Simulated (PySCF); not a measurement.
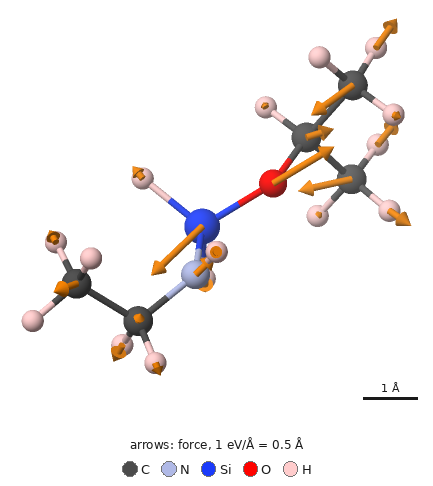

Starting geometry of C$_{5}$H$_{15}$NOSi with the computed forces as orange arrows. A ball-and-stick model, seen from a free direction.

The start comes from GFN2-xTB. Its atoms were then displaced at random by about 0.01 Å.

Computed with PBE0-D3(BJ)/def2-SVP geometry optimisation, gas phase (PySCF 2.14.0, density-fitted response routines). 

What follows when this structure is relaxed?

It isn't relaxed: the largest force vector, on the Si atom, is 2.93 eV/Å. The final displacements have little in common with the starting forces (cosine between the two patterns −0.04). The largest move after the best rigid fit is that of an H atom, 2.03 Å. By element the largest moves are H 2.03 Å, N 1.26 Å, C 0.70 Å, Si 0.44 Å, O 0.07 Å. Some distances before and after: O–Si 1.581 → 1.669 Å, C–H 1.058 → 1.101 Å, H–Si 1.452 → 1.494 Å, N–Si 1.739 → 1.713 Å. Bond angles that change, for instance: N–Si–O 101.6° → 112.9°, N–Si–H 115.7° → 109.1°, O–Si–H 115.5° → 110.0°. Among other motions, groups turn about O–Si by about 25°. Over 21 geometry steps the energy falls by 0.459 eV. The run took 6.3 min on 1 thread of Arm Neoverse V2, with other jobs on the host.
